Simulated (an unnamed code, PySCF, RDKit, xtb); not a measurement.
# C2HBSi: a search for the lowest isomer, part 2 of 2

Task: start from the formula C2HBSi, draw up candidate structures, narrow them down in stages, and characterise the one that lies lowest at 298.15 K.

xtb, the unnamed code and PySCF; isolated molecules. The steps go on from the part before.

### 10 c862 at CCSD(T)/def2-TZVPP

File input.yaml:

```yaml
crystal:
  periodic: [false, false, false]
  atoms:
    - {symbol: C, position_ang: [-0.366034, 0.743935, -0.515688]}
    - {symbol: C, position_ang: [0.328586, 0.653061, 0.646325]}
    - {symbol: B, position_ang: [0.280008, -0.569422, -0.474487]}
    - {symbol: Si, position_ang: [1.325638, -0.847572, 1.155066]}
    - {symbol: H, position_ang: [-0.994408, 1.495198, -1.000876]}
basis:
  gaussian:
    orbitals: def2-TZVPP
correlation:
  method: ccsd_t
  frozen_orbitals: {C: 1, H: 0, Si: 5, B: 1}
```

On the command line:

```console
$ dft run input.yaml --threads 1 --pin off --max-ram 2610MiB --events-out events.jsonl --progress --plain --runs-dir runs
```

The log of the run (excerpt; [...] marks lines left out):

```text
Warning: RAYON_NUM_THREADS=1 ignored (pool sized by the plan → 1); use --threads N
Functional definition: HF
  name "HF"
[...]
910 factors; integrals over basis functions are off by at most 9.4e-4 eV
[...]
mean field -10607.10580210 eV, -389.8039484727 hartree, gradient 5.4e-6 eV, S^2 0.000000; 1 other end points of the search recorded, 0 dependent functions left out; unrestricted orbitals would lower it
8 core orbitals not correlated: weight in the atoms' cores, before any rotation towards them, 1.000 or more for the frozen orbitals, at most 0.000 for the correlated occupied ones
reference -10607.10580210 eV, -389.8039484727 hartree; 8, 8 occupied and 133, 133 virtual orbitals, 910 factors
second order -13.16608687 eV of doubles, -0.00000000 eV of singles
cycle   1  -13.09983803 eV  change    6.6e-2 eV  update   1.1e-1
[...]
cycle  11  -13.66298098 eV  change   -1.2e-5 eV  update   5.6e-6
perturbative correction -0.87969797 eV, -0.0323283039 hartree
Total energy: -10621.64848104 eV, -390.3383820664 hartree
```

Wall time 43 s (1 thread of Intel Xeon at 2.50GHz (Skylake/Cascade Lake), shared host); peak memory 0.91 GiB.

For c862 the log finds that unrestricted Hartree-Fock orbitals lie lower, a sign to watch the closed-shell reference there.

### 11 Putting it together

Energies in kcal/mol from c869; G adds the thermal terms to the CCSD(T)/def2-TZVPP energy. The columns left of the relaxed level are at the tight-binding geometries.

| label | SMILES | spin | HF/STO-3G | r2SCAN-D4/def2-SVP | PBE0-D3(BJ)/def2-SVP | HF/def2-TZVPP | MP2/def2-TZVPP | CCSD(T)/def2-TZVPP | G | share at equilibrium | T1 |
| --- | --- | --- | --- | --- | --- | --- | --- | --- | --- | --- | --- |
| c869 | B1C2=[Si]=C12 | singlet | 0.0 | 0.0 | 0.0 | 0.0 | 0.0 | 0.0 | 0.0 | 100.0 % | 0.014 |
| c862 | C1=C2[Si]B12 | singlet | 37.1 | 19.6 | 17.0 | 24.8 | 19.5 | 18.4 | 18.7 | < 0.1 % | 0.016 |
| c628a | [Si][C]1[BH][C]1 ‡ | triplet | 10.2 | 29.9 | 30.4 | 23.1 | 45.4 | 36.9 | 34.5 | < 0.1 % | 0.034 |

‡ marks the bonded skeleton alone, with all bonds drawn single: no Lewis structure was assigned that passes a check against the bond lengths.

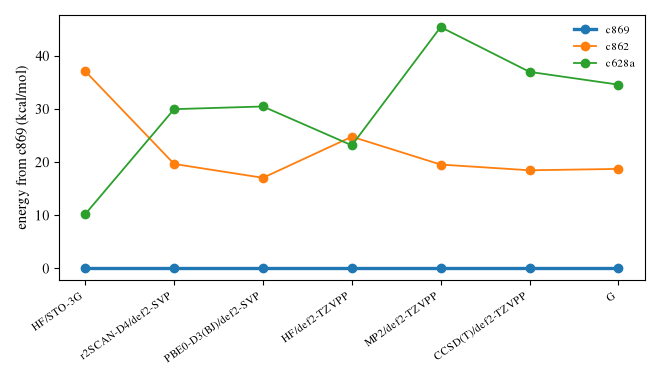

The finalists at each level, measured from c869.

Lowest found: c869, `B1C2=[Si]=C12`, a singlet of point group C2v. Bond lengths: C1–C2 1.459 Å, C1–B3 1.484 Å, C2–B3 1.484 Å, C1–Si4 1.831 Å, C2–Si4 1.831 Å, B3–H5 1.193 Å. Angles: C1–C2–B3 60.6°, C1–C2–Si4 66.5°, B3–C2–Si4 127.1°, C2–C1–B3 60.6°, C2–C1–Si4 66.5°, B3–C1–Si4 127.1°, C1–B3–C2 58.9°, C1–Si4–C2 47.0°, C1–B3–H5 150.6°, C2–B3–H5 150.6°.

```xyz
5

C    -0.7891   -0.2440   -0.4192
C     0.0369    0.5722    0.4645
B     0.1151   -0.9074    0.5532
Si   -1.0145    1.5564   -0.6666
H     0.5686   -1.8966    1.0431
```

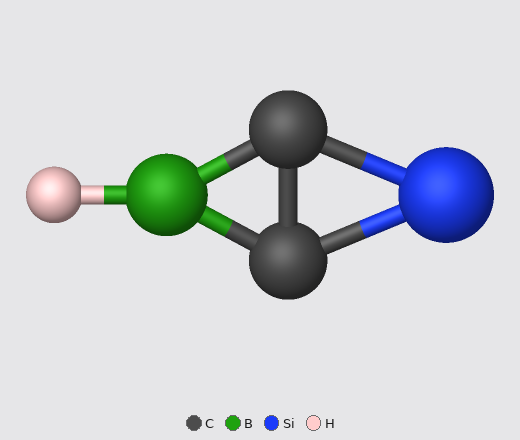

The lowest structure found, seen from a chosen angle (carbon dark grey, boron green, silicon blue, hydrogen pink).

### 12 Density, orbitals and dipole (PBE0/def2-TZVPD)

File input.yaml:

```yaml
crystal:
  periodic: [false, false, false]
  atoms:
    - {symbol: C, position_ang: [-0.789099, -0.244016, -0.419154]}
    - {symbol: C, position_ang: [0.036884, 0.572231, 0.464523]}
    - {symbol: B, position_ang: [0.115148, -0.907385, 0.553249]}
    - {symbol: Si, position_ang: [-1.014504, 1.556416, -0.666630]}
    - {symbol: H, position_ang: [0.568641, -1.896576, 1.043072]}
basis:
  gaussian:
    orbitals: def2-TZVPD
hamiltonian:
  xc: pbe0
output:
  forces: true
  orbitals: {seedname: orbitals}
```

On the command line:

```console
$ dft run input.yaml --threads 1 --pin off --max-ram 2610MiB --events-out events.jsonl --progress --plain --runs-dir runs
```

The log of the run (excerpt; [...] marks lines left out):

```text
Warning: RAYON_NUM_THREADS=1 ignored (pool sized by the plan → 1); use --threads N
[... 2 set-up lines as earlier in the session ...]
[...]
860 factors; their error is unknown
[...]
mean field -10634.29428944 eV, -390.8031069534 hartree, gradient 4.1e-5 eV, S^2 0.000000; 0 other end points of the search recorded, 0 dependent functions left out
[...]
reference -10634.29431967 eV, -390.8031080644 hartree; 16, 16 occupied and 147, 147 virtual orbitals, 860 factors
Total energy: -10634.29431967 eV, -390.8031080644 hartree
Atom 0 at    -0.789099    -0.244016    -0.419154 Å, force     0.000556    -0.001355     0.000736 eV/Å
Atom 1 at     0.036884     0.572231     0.464523 Å, force     0.000702    -0.001344     0.000892 eV/Å
Atom 2 at     0.115148    -0.907385     0.553249 Å, force    -0.064025     0.139537    -0.069173 eV/Å
Atom 3 at    -1.014504     1.556416    -0.666630 Å, force     0.187516    -0.409018     0.202351 eV/Å
Atom 4 at     0.568641    -1.896576     1.043072 Å, force    -0.124749     0.272180    -0.134806 eV/Å
Dipole moment:    -0.055271     0.120559    -0.059672 e Å
```

Wall time 9.6 s (1 thread of Intel Xeon at 2.50GHz (Skylake/Cascade Lake), shared host).

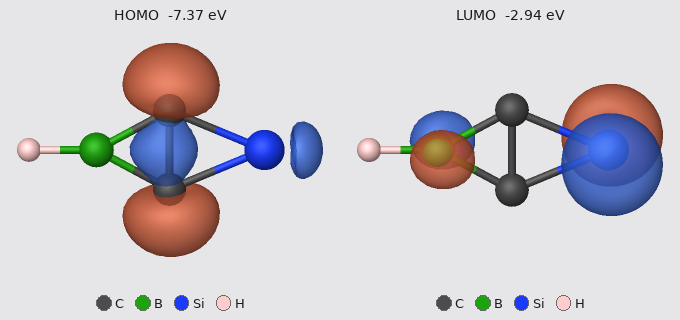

Frontier orbitals of this run, surfaces at ±0.2 Å^-3/2.

### 13 Frequencies after a tight-binding relaxation (GFN2-xTB)

File start.xyz:

```xyz
5
c869
C     -0.789099    -0.244016    -0.419154
C      0.036884     0.572231     0.464523
B      0.115148    -0.907385     0.553249
Si    -1.014504     1.556416    -0.666630
H      0.568641    -1.896576     1.043072
```

On the command line:

```console
$ xtb start.xyz --gfn 2 --ohess tight
```

The log of the run (excerpt; [...] marks lines left out):

```text
* xtb version 6.7.1
[...]
          :  # basis functions                  23          :
[...]
          :  # electrons                        16          :
[...]
          :  Hamiltonian                  GFN2-xTB          :
[...]
          :  net charge                          0          :
          :  unpaired electrons                  0          :
[...]
   *** convergence criteria satisfied after 15 iterations ***
[...]
   *** GEOMETRY OPTIMIZATION CONVERGED AFTER 7 ITERATIONS ***
[...]
   *** convergence criteria satisfied after 3 iterations ***
[...]
         ::                     SUMMARY                     ::
         :::::::::::::::::::::::::::::::::::::::::::::::::::::
         :: total energy              -7.529146529541 Eh    ::
         :: gradient norm              0.000067699440 Eh/a0 ::
         :: HOMO-LUMO gap              2.585239140870 eV    ::
         ::.................................................::
         :: SCC energy                -7.631607217562 Eh    ::
         :: -> isotropic ES            0.025503454497 Eh    ::
         :: -> anisotropic ES          0.001774150828 Eh    ::
         :: -> anisotropic XC         -0.001086066162 Eh    ::
         :: -> dispersion             -0.002858497671 Eh    ::
         :: repulsion energy           0.102460688021 Eh    ::
         :: add. restraining           0.000000000000 Eh    ::
         :: total charge              -0.000000000000 e     ::
         :::::::::::::::::::::::::::::::::::::::::::::::::::::
[...]
         8        2.0000           -0.3266086              -8.8875 (HOMO)
         9                         -0.2316026              -6.3022 (LUMO)
[...]
     #   Z          covCN         q      C6AA      α(0)
     1   6 C        2.759    -0.236    34.343     9.597
     2   6 C        2.759    -0.236    34.343     9.597
     3   5 B        2.761     0.230    17.899     7.078
     4  14 Si       1.761     0.348   186.852    29.051
     5   1 H        0.944    -0.105     5.715     3.737
[...]
          | TOTAL ENERGY               -7.529146529537 Eh   |
          | TOTAL ENTHALPY             -7.503796317082 Eh   |
          | TOTAL FREE ENERGY          -7.534388321866 Eh   |
          | GRADIENT NORM               0.000067825451 Eh/α |
[...]
```

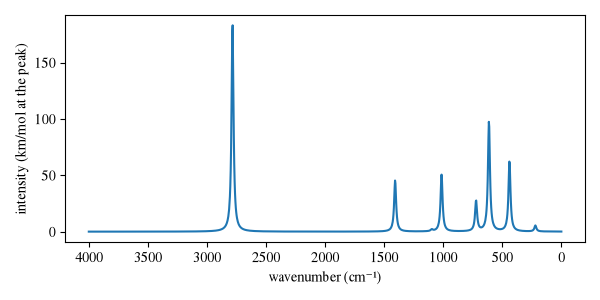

Harmonic infrared spectrum, unscaled, lines broadened by 10 cm⁻¹.

### 14 Electronic excitations (TD-B3LYP/def2-SVPD)

An in-house driver calls PySCF's response routines at TD-B3LYP/def2-SVPD; it has no typed input.

The log of the run:

```text
coarse grid: 5504 points
cycle   1  E = -390.7660420473  dE =  5.773e-01  |g| = 3.616e-01  |ddm| = 3.661e+00
cycle   2  E = -390.6721372717  dE =  9.390e-02  |g| = 6.365e-01  |ddm| = 1.614e+00
cycle   3  E = -390.8104302928  dE = -1.383e-01  |g| = 3.299e-02  |ddm| = 9.638e-01
cycle   4  E = -390.8106003209  dE = -1.700e-04  |g| = 2.688e-02  |ddm| = 1.051e-01
cycle   5  E = -390.8108369623  dE = -2.366e-04  |g| = 2.863e-03  |ddm| = 4.809e-02
cycle   6  E = -390.8108394302  dE = -2.468e-06  |g| = 3.727e-04  |ddm| = 6.538e-03
final grid: 50928 points
cycle   7  E = -390.8699474573  dE = -1.087e-05  |g| = 1.928e-03  |ddm| = 5.066e-02
cycle   8  E = -390.8699465211  dE =  9.362e-07  |g| = 2.586e-03  |ddm| = 7.960e-03
cycle   9  E = -390.8699485401  dE = -2.019e-06  |g| = 1.856e-04  |ddm| = 4.081e-03
cycle  10  E = -390.8699485485  dE = -8.376e-09  |g| = 1.131e-04  |ddm| = 4.401e-04
cycle  11  E = -390.8699485520  dE = -3.558e-09  |g| = 4.027e-05  |ddm| = 1.886e-04
cycle  12  E = -390.8699485524  dE = -3.755e-10  |g| = 1.566e-05  |ddm| = 6.683e-05
converged SCF energy = -390.8699485524

Static polarisability (au): isotropic 56.766, principal 42.369 50.662 77.267

Singlet excitations
state   eV       nm        f      main configurations
  1   2.8475    435.4   0.00280   H->L 0.98
  2   3.4577    358.6   0.00000   H-1->L 0.98
  3   4.5895    270.1   0.00000   H->L+1 0.97
  4   4.7656    260.2   0.04039   H-2->L 0.83, H-1->L+1 0.15
  5   5.1218    242.1   0.01298   H-1->L+1 0.84, H-2->L 0.14
  6   5.6142    220.8   0.00890   H->L+2 0.94
  7   5.8165    213.2   0.00643   H-3->L 0.69, H-1->L+2 0.29
  8   6.0531    204.8   0.00000   H-2->L+1 0.97

Triplet excitations (Tamm-Dancoff, eV): 2.4582 3.1211 3.5102
```

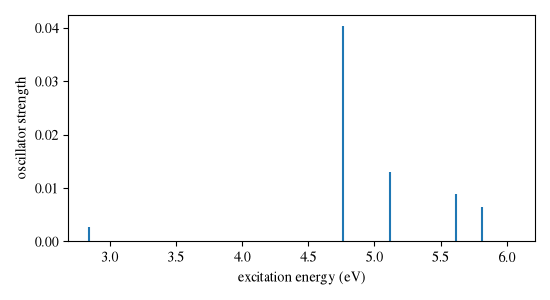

Vertical excitations as sticks.

The roots found:

```
excited state  energy (eV)  strength
            1        2.848    0.0028
            2        3.458    0.0000
            3        4.590    0.0000
            4        4.766    0.0404
            5        5.122    0.0130
            6        5.614    0.0089
            7        5.816    0.0064
            8        6.053    0.0000
```

### 15 NMR shieldings (GIAO PBE0/pcSseg-1)

An in-house driver calls PySCF's response routines at GIAO PBE0/pcSseg-1; it has no typed input.

The log of the run:

```text
coarse grid: 5504 points
cycle   1  E = -390.6727629803  dE =  6.213e-01  |g| = 3.423e-01  |ddm| = 2.237e+00
cycle   2  E = -390.6175269682  dE =  5.524e-02  |g| = 5.376e-01  |ddm| = 9.988e-01
cycle   3  E = -390.7111290754  dE = -9.360e-02  |g| = 2.865e-02  |ddm| = 6.027e-01
cycle   4  E = -390.7112677648  dE = -1.387e-04  |g| = 2.158e-02  |ddm| = 5.387e-02
cycle   5  E = -390.7114130462  dE = -1.453e-04  |g| = 2.849e-03  |ddm| = 2.119e-02
cycle   6  E = -390.7114149768  dE = -1.931e-06  |g| = 3.577e-04  |ddm| = 3.292e-03
final grid: 50928 points
cycle   7  E = -390.7340834701  dE = -1.039e-05  |g| = 4.103e-03  |ddm| = 1.753e-02
cycle   8  E = -390.7340791805  dE =  4.290e-06  |g| = 5.445e-03  |ddm| = 9.600e-03
cycle   9  E = -390.7340884813  dE = -9.301e-06  |g| = 3.987e-04  |ddm| = 5.912e-03
cycle  10  E = -390.7340885126  dE = -3.131e-08  |g| = 1.070e-04  |ddm| = 5.662e-04
cycle  11  E = -390.7340885153  dE = -2.667e-09  |g| = 4.799e-05  |ddm| = 1.298e-04
cycle  12  E = -390.7340885158  dE = -5.040e-10  |g| = 2.032e-05  |ddm| = 5.255e-05
converged SCF energy = -390.7340885158

GIAO shielding tensors (ppm)
atom      isotropic    diamagn.    paramagn.     s11        s22        s33       span
  0 C      -91.191     264.566    -355.757   -319.141   -218.443    264.010    583.151
  1 C      -91.185     263.936    -355.121   -319.125   -218.436    264.007    583.132
  2 B       28.321     200.094    -171.773    -39.199     39.174     84.989    124.188
  3 Si     109.294     877.582    -768.289   -216.630    -29.969    574.481    791.111
  4 H       21.955      28.802      -6.847     15.017     24.498     26.350     11.333
```

Isotropic shieldings, averaged over atoms that the bond graph makes equivalent (absolute, not shifts):

```csv
atoms,shielding (ppm)
"C1, C2",-91.2
B3,28.3
Si4,109.3
H5,21.96
```

### 16 The cation at the same geometry (PBE0/def2-TZVPD)

input.yaml, as its differences from that of step 12:

```diff
@@ -9,8 +9,5 @@
 basis:
-  gaussian:
-    orbitals: def2-TZVPD
-hamiltonian:
-  xc: pbe0
-output:
-  forces: true
-  orbitals: {seedname: orbitals}
+  gaussian: {orbitals: def2-TZVPD}
+total_charge: 1
+magnetization: {spin_polarized: true, initial_magnetization: 1}
+hamiltonian: {xc: {name: PBE0}}
```

On the command line:

```console
$ dft run input.yaml --threads 1 --pin off --max-ram 2610MiB --events-out events.jsonl --progress --plain --runs-dir runs
```

The log of the run:

```text
Warning: RAYON_NUM_THREADS=1 ignored (pool sized by the plan → 1); use --threads N
[... 2 set-up lines as earlier in the session ...]
  parameter a = 0.25
  parameter kappa = 0.804
  parameter beta = 0.06672455060314922
  exchange = (1 - a)*pbe_x(kappa = kappa, mu = beta*pi^2/3) + a*exact_x
  correlation = pbe_c(beta = beta)
860 factors; their error is unknown
mean field evaluation 1: about -10606.1098 eV, gradient 5.5e1 eV
mean field evaluation 2: about -10500.3247 eV, gradient 1.3e2 eV
mean field evaluation 4: about -10623.0552 eV, gradient 1.6e1 eV
mean field evaluation 8: about -10624.8426 eV, gradient 3.6e-1 eV
mean field evaluation 16: about -10624.8537 eV, gradient 6.3e-4 eV
mean field -10624.85368518 eV, -390.4561711457 hartree, gradient 3.1e-5 eV, S^2 0.765626; 2 other end points of the search recorded, 0 dependent functions left out
reference -10624.85371210 eV, -390.4561721353 hartree; 16, 15 occupied and 147, 148 virtual orbitals, 860 factors
Total energy: -10624.85371210 eV, -390.4561721353 hartree
```

Wall time 18 s (1 thread of Intel Xeon at 2.50GHz (Skylake/Cascade Lake), shared host).

Difference from the parent: 9.44 eV.

### 17 The anion at the same geometry (PBE0/def2-TZVPD)

input.yaml, as its differences from that of step 16:

```diff
@@ -9,5 +9,11 @@
 basis:
-  gaussian: {orbitals: def2-TZVPD}
-total_charge: 1
-magnetization: {spin_polarized: true, initial_magnetization: 1}
-hamiltonian: {xc: {name: PBE0}}
+  gaussian:
+    orbitals: def2-TZVPD
+total_charge: -1
+magnetization:
+  spin_polarized: true
+  initial_magnetization: 1
+hamiltonian:
+  xc: {name: PBE0}
+scf:
+  lower_state_search: "off"
```

On the command line:

```console
$ dft run input.yaml --threads 1 --pin off --max-ram 2610MiB --events-out events.jsonl --progress --plain --runs-dir runs
```

The log of the run (excerpt; [...] marks lines left out):

```text
Warning: RAYON_NUM_THREADS=1 ignored (pool sized by the plan → 1); use --threads N
[... 2 set-up lines as earlier in the session ...]
[...]
860 factors; their error is unknown
[...]
mean field -10635.42221718 eV, -390.8445575331 hartree, gradient 3.2e-6 eV, S^2 0.762201; 0 other end points of the search recorded, 0 dependent functions left out
reference -10635.42224867 eV, -390.8445586907 hartree; 17, 16 occupied and 146, 147 virtual orbitals, 860 factors
Total energy: -10635.42224867 eV, -390.8445586907 hartree
Checks for a lower state left out: stability, starts, cluster_reference, orbital_swaps, neighbouring_geometries, increment
```

It took 9.9 s on 1 thread of Intel Xeon at 2.50GHz (Skylake/Cascade Lake), shared host.

Parent less the species with the added electron: 1.13 eV.

### 18 The triplet at the same geometry (PBE0/def2-TZVPD)

input.yaml, as its differences from that of step 17:

```diff
@@ -11,9 +11,6 @@
     orbitals: def2-TZVPD
-total_charge: -1
+hamiltonian:
+  xc: {name: PBE0}
 magnetization:
   spin_polarized: true
-  initial_magnetization: 1
-hamiltonian:
-  xc: {name: PBE0}
-scf:
-  lower_state_search: "off"
+  initial_magnetization: 2
```

On the command line:

```console
$ dft run input.yaml --threads 1 --pin off --max-ram 2610MiB --events-out events.jsonl --progress --plain --runs-dir runs
```

The log of the run (excerpt; [...] marks lines left out):

```text
Warning: RAYON_NUM_THREADS=1 ignored (pool sized by the plan → 1); use --threads N
[... 7 set-up lines as earlier in the session ...]
860 factors; their error is unknown
mean field evaluation 1: about -10612.1647 eV, gradient 5.4e1 eV
mean field evaluation 2: about -10468.8182 eV, gradient 1.4e2 eV
mean field evaluation 4: about -10630.0763 eV, gradient 1.5e1 eV
mean field evaluation 8: about -10631.8183 eV, gradient 1.5e-1 eV
mean field evaluation 16: about -10631.8294 eV, gradient 3.1e-3 eV
mean field evaluation 32: about -10631.7951 eV, gradient 2.0e0 eV
mean field -10631.82934984 eV, -390.7125220940 hartree, gradient 2.2e-5 eV, S^2 2.013345; 4 other end points of the search recorded, 0 dependent functions left out
reference -10631.82937927 eV, -390.7125231752 hartree; 17, 15 occupied and 146, 148 virtual orbitals, 860 factors
Total energy: -10631.82937927 eV, -390.7125231752 hartree
```

Wall time 26 s (1 thread of Intel Xeon at 2.50GHz (Skylake/Cascade Lake), shared host).

It lies 2.46 eV above the singlet.

### 19 Stability of the closed-shell solution (PBE0/def2-SVP)

File run.py:

```python
# B1C2=[Si]=C12
from pyscf import gto, dft

mol = gto.M(
    atom=[
    ('C', (-0.789099, -0.244016, -0.419154)),
    ('C', (0.036884, 0.572231, 0.464523)),
    ('B', (0.115148, -0.907385, 0.553249)),
    ('Si', (-1.014504, 1.556416, -0.666630)),
    ('H', (0.568641, -1.896576, 1.043072)),
],
    max_memory=1860,
    verbose=3,
    charge=0,
    basis='def2-svp',
)

mf = dft.RKS(mol, xc='pbe0')
mf = mf.density_fit(auxbasis='def2-universal-jkfit')
mf.max_cycle = 100
mf.grids.level = 3
mf.kernel()
if not mf.converged:
    mf = mf.newton().run(mf.mo_coeff, mf.mo_occ)

e_final = mf.e_tot
print('E(%s) = %.9f' % ('PBE0', e_final))
mo_i, mo_e, stable_i, stable_e = mf.stability(internal=True, external=True, return_status=True)
print('stable: internal', stable_i, 'external', stable_e)
```

On the command line:

```console
$ OMP_NUM_THREADS=1 python run.py
```

The log of the run:

```text
converged SCF energy = -390.591163659417
E(PBE0) = -390.591163659
<class 'pyscf.df.df_jk.DFRKS'> wavefunction is stable in the internal stability analysis
<class 'pyscf.df.df_jk.DFRKS'> wavefunction is stable in the real -> complex stability analysis
<class 'pyscf.df.df_jk.DFRKS'> wavefunction is stable in the RHF/RKS -> UHF/UKS stability analysis
stable: internal True external True
```

### 20 What came out

The summary covers parts 1 to 2.

```
                                                       quantity                                                                     value
                                         lowest structure found                                               B1C2=[Si]=C12, singlet, C2v
                                                  next finalist                          C1=C2[Si]B12, singlet, 18.7 kcal/mol higher in G
                      share at equilibrium, among the finalists                                                                   100.0 %
                                                         funnel  49 starts, 30 minima at GFN2-xTB, 16 screening runs, 3 relaxed, 3 ranked
harmonic wavenumbers, lowest and highest (PBE0-D3(BJ)/def2-SVP)                                                         262 and 2763 cm⁻¹
                            rotational constants, same geometry                                                 1.318, 0.1899, 0.166 cm⁻¹
                                dipole moment (PBE0/def2-TZVPD)                                                                    0.70 D
                                  HOMO energy (PBE0/def2-TZVPD)                                                                  -7.37 eV
                                  LUMO energy (PBE0/def2-TZVPD)                                                                  -2.94 eV
                                HOMO–LUMO gap (PBE0/def2-TZVPD)                                                                   4.43 eV
                         lowest excitation (TD-B3LYP/def2-SVPD)                                                       2.85 eV (f = 0.003)
                   strongest of the states computed, same level                                                       4.77 eV (f = 0.040)
            lowest triplet excitation, same level, Tamm-Dancoff                                                                   2.46 eV
                                     vertical ionisation energy                                                                   9.44 eV
                                     vertical electron affinity                                                                   1.13 eV
                                  vertical triplet less singlet                                                                  +2.46 eV
```

What this shows: The lowest structure found is `B1C2=[Si]=C12`. The margin of 18.7 kcal/mol over the next finalist is beyond the usual error of the last level; it says nothing of structures that weren't ranked. HF/STO-3G, r2SCAN-D4/def2-SVP, PBE0-D3(BJ)/def2-SVP, HF/def2-TZVPP and MP2/def2-TZVPP already put its bonding pattern lowest among the structures in one piece. Lowest found is not proven lowest: the search is finite, and each finalist counts with one conformer.
